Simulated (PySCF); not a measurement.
# triplet GaH2F: levels of theory compared

Wanted: a comparison of 4 runs (U-r2SCAN/STO-3G, UPBE/STO-3G, UMP2/STO-3G, NEVPT2(4,4)/STO-3G) of triplet GaH2F. Input form: a Python script.

The calculation is run with PySCF 2.14.0.

31 further runs of the same task are left out: 21 that didn't finish, 10 set aside as unsound or not needed.

**1. The system as given**

GaH2F has 4 atoms, charge 0, and is taken as a triplet. As SMILES of the parent species, `[H][Ga]([H])[F]`. Geometry: a GFN2-xTB relaxation, a rough one for these elements and not checked as a minimum. That shape belongs to the parent species and isn't relaxed for this state.

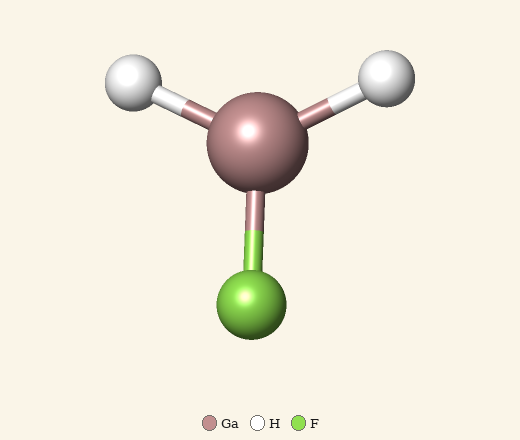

Viewed from a chosen angle; gallium pink, hydrogen white, fluorine green.

**2. A single-point energy at U-r2SCAN/STO-3G (run 1)**

calc.py

```python
from pyscf import gto, dft

mol = gto.Mole()
mol.atom = '''
Ga     0.096811     0.161118     0.001493
H      2.998806    -0.113308     0.026211
H     -1.507000     2.595690    -0.035867
F     -1.588636    -2.643500     0.008145
'''
mol.max_memory = 1860
mol.spin = 2
mol.basis = 'sto-3g'
mol.unit = 'bohr'
mol.verbose = 3
mol.build()

mf = dft.UKS(mol, xc='r2scan')
mf.conv_tol = 1e-10
mf.grids.level = 5
mf.kernel()
if not mf.converged:
    mf = mf.newton().run(mf.mo_coeff, mf.mo_occ)

e_tot = mf.e_tot
print('E(%s) = %.9f' % ('R2SCAN', e_tot))
```

Run with:

```bash
$ OMP_NUM_THREADS=1 python calc.py
```

What it wrote:

```text
WARN: HOMO -0.34339428327539 >= LUMO -0.493337884277797

WARN: HOMO 0.0359271984584552 >= LUMO -0.0107752764803864

WARN: HOMO -0.0529014216609609 >= LUMO -0.103078608695409

WARN: HOMO -0.0680044172006434 >= LUMO -0.153125363029128

WARN: HOMO -0.0637896634745345 >= LUMO -0.13506564143232

WARN: HOMO -0.0647169091375921 >= LUMO -0.136937674689112

WARN: HOMO -0.0648340912816237 >= LUMO -0.136116392784538

WARN: HOMO -0.0648582901419964 >= LUMO -0.136342726970943

WARN: HOMO -0.0648631858999653 >= LUMO -0.136336100719941

WARN: HOMO -0.0648681852387208 >= LUMO -0.136268329866165

WARN: HOMO -0.0648773706460927 >= LUMO -0.136308865965222

WARN: HOMO -0.0648801912439765 >= LUMO -0.136331336017247

WARN: HOMO -0.064879622799386 >= LUMO -0.136327928379773

WARN: HOMO -0.0648802711651889 >= LUMO -0.136326874083987

WARN: HOMO -0.0648799406704845 >= LUMO -0.136325491799229

WARN: HOMO -0.064880797551284 >= LUMO -0.136329572917797

converged SCF energy = -2001.83313954455  <S^2> = 2.0040285  2S+1 = 3.0026845
E(R2SCAN) = -2001.833139545
```

Wall time 9.3 s (1 thread of Arm Neoverse V2, shared host); peak memory 0.24 GiB.

**3. The energy at UPBE/STO-3G (run 2)**

start.xyz

```xyz
4
FGaH2
Ga     0.051230     0.085260     0.000790
H      1.586900    -0.059960     0.013870
H     -0.797470     1.373580    -0.018980
F     -0.840670    -1.398880     0.004310
```

run.py

```python
from pyscf import gto, dft

system = gto.Mole()
system.atom = 'start.xyz'
system.basis = 'sto-3g'
system.verbose = 3
system.max_memory = 1860
system.spin = 2
system.build()

myscf = dft.UKS(system, xc='pbe')
myscf.grids.level = 5
myscf.conv_tol = 1e-10
myscf.kernel()
if not myscf.converged:
    myscf = myscf.newton().run(myscf.mo_coeff, myscf.mo_occ)

etot = myscf.e_tot
print('E = %.10f Eh' % etot)
```

Run with:

```bash
$ OMP_NUM_THREADS=1 python run.py
```

What it wrote:

```text
WARN: HOMO -0.345487468212492 >= LUMO -0.450757977859449

WARN: HOMO 0.0539240235248964 >= LUMO 0.00450668186794706

WARN: HOMO -0.0529150024028991 >= LUMO -0.151190266363978

WARN: HOMO -0.0455755093707046 >= LUMO -0.116616055961032

WARN: HOMO -0.0554477900825474 >= LUMO -0.147886599638341

WARN: HOMO -0.0528367646774121 >= LUMO -0.139686686925028

WARN: HOMO -0.0529189299758737 >= LUMO -0.136041117555713

WARN: HOMO -0.0528922832182541 >= LUMO -0.135902906503789

WARN: HOMO -0.0528912326241547 >= LUMO -0.13584928877211

WARN: HOMO -0.0528899292585806 >= LUMO -0.135781673512182

WARN: HOMO -0.0528916264440143 >= LUMO -0.135786157794025

WARN: HOMO -0.0528916658704994 >= LUMO -0.135785900799706

WARN: HOMO -0.0528916700265974 >= LUMO -0.13578585928709

WARN: HOMO -0.0528915815189406 >= LUMO -0.135785590530727

WARN: HOMO -0.0528917868607072 >= LUMO -0.13578625799402

converged SCF energy = -2001.33927161043  <S^2> = 2.0020272  2S+1 = 3.0013512
E = -2001.3392716104 Eh
```

It took 5.4 s on 1 thread of Arm Neoverse V2, shared host; peak memory 0.23 GiB.

**4. The energy at UMP2/STO-3G (run 3)**

calc.py

```python
from pyscf import gto, scf, mp

mol = gto.Mole()
mol.atom = '''
Ga       0.051230       0.085260       0.000790
H        1.586900      -0.059960       0.013870
H       -0.797470       1.373580      -0.018980
F       -0.840670      -1.398880       0.004310
'''
mol.spin = 2
mol.verbose = 3
mol.max_memory = 1860
mol.basis = 'sto-3g'
mol.build()

calc0 = scf.UHF(mol)
calc0.conv_tol = 1e-10
calc0.kernel()
if not calc0.converged:
    calc0 = calc0.newton().run(calc0.mo_coeff, calc0.mo_occ)

pt = mp.MP2(calc0, frozen=10).run()
e_final = pt.e_tot
print('E(%s) = %.9f' % ('MP2', e_final))
```

Run with:

```bash
$ OMP_NUM_THREADS=1 python calc.py
```

What it wrote:

```text
WARN: HOMO -0.21075358755654 >= LUMO -0.584511079682455

converged SCF energy = -2000.12769663355  <S^2> = 2.0249977  2S+1 = 3.0166191
E(UMP2) = -2000.17758127782  E_corr = -0.0498846442644067
E(SCS-UMP2) = -2000.1824652333  E_corr = -0.0547685997493571
E(MP2) = -2000.177581278
```

It took 0.64 s on 1 thread of Arm Neoverse V2, shared host; peak memory 0.12 GiB.

**5. The energy at NEVPT2(4,4)/STO-3G (run 4)**

calc.py

```python
import numpy
from pyscf import gto, scf, mp, mcscf, mrpt

mol = gto.M(
    atom='''
Ga       0.051230       0.085260       0.000790
H        1.586900      -0.059960       0.013870
H       -0.797470       1.373580      -0.018980
F       -0.840670      -1.398880       0.004310
''',
    verbose=3,
    max_memory=1860,
    spin=2,
    basis='sto-3g',
)

hf = scf.ROHF(mol)
hf.conv_tol = 1e-10
hf.kernel()
if not hf.converged:
    hf = hf.newton().run(hf.mo_coeff, hf.mo_occ)

pt = mp.MP2(scf.addons.convert_to_uhf(hf)).run()
noons, natorbs = mcscf.addons.make_natural_orbitals(pt)
print('natural occupations', numpy.round(noons[:40], 4))
cas = mcscf.CASSCF(hf, 4, 4)
cas.fix_spin_(ss=2.0)
cas.natorb = True
cas.kernel(natorbs)
e_pt2 = mrpt.NEVPT(cas).kernel()
etot = cas.e_tot + e_pt2
print(f'total energy: {etot:.8f} hartree')
```

Run with:

```bash
$ OMP_NUM_THREADS=1 python calc.py
```

What it wrote:

```text
converged SCF energy = -2000.12377894377
E(UMP2) = -2000.1762912494  E_corr = -0.0525123056344698
E(SCS-UMP2) = -2000.18092938124  E_corr = -0.0571504374708253
natural occupations [2.     2.     2.     2.     2.     2.     2.     2.     2.     2.
 1.9999 1.9999 1.9999 1.9998 1.9994 1.9961 1.9934 1.9912 1.9858 1.9774
 1.006  1.0007 0.0261 0.0132 0.0111]
CASSCF energy = -2000.14435897933
CASCI E = -2000.14435897933  E(CI) = -4.86496183708869  S^2 = 2.0000000
Sr    (-1)',   E = -0.00010832534484
Si    (+1)',   E = -0.00727981135345
Sijrs (0)  ,   E = -0.01717673462913
Sijr  (+1) ,   E = -0.00389554030638
Srsi  (-1) ,   E = -0.00128986201939
Srs   (-2) ,   E = -0.00004900591179
Sij   (+2) ,   E = -0.00163647939604
Sir   (0)' ,   E = -0.00660368751129
Nevpt2 Energy = -0.038039446472308
total energy: -2000.18239843 hartree
```

Wall time 0.96 s (1 thread of Arm Neoverse V2, shared host); peak memory 0.12 GiB.

**6. All runs side by side**

| run | level | integration grid | frozen core orbitals | energy (Eh) | dipole moment (D) of the reference | HOMO energy (eV) | ⟨S²⟩ | wall time |
| --- | --- | --- | --- | --- | --- | --- | --- | --- |
| 1 | U-r2SCAN/STO-3G | 5 | – | -2001.833140 | 0.34 | -1.77 | 2.004 | 9.3 s |
| 2 | UPBE/STO-3G | 5 | – | -2001.339272 | 0.57 | -1.44 | 2.002 | 5.4 s |
| 3 | UMP2/STO-3G | – | 10 | -2000.177581 | 1.08 | -5.87 | 2.025 | 0.64 s |
| 4 | NEVPT2(4,4)/STO-3G | – | – | -2000.182398 | 1.07 | – | – | 0.96 s |

**7. Summary of results**

| quantity | value |
| --- | --- |
| run 4: total energy | -2000.18240 Eh |
| run 4: dipole moment (Hartree–Fock density) | 1.07 D |

In words: Totals of different functionals can't be ranked against each other. In runs 1, 2, 3, 4 the basis is minimal, so the values are rough. All runs together took 16 s, the longest 9.3 s.
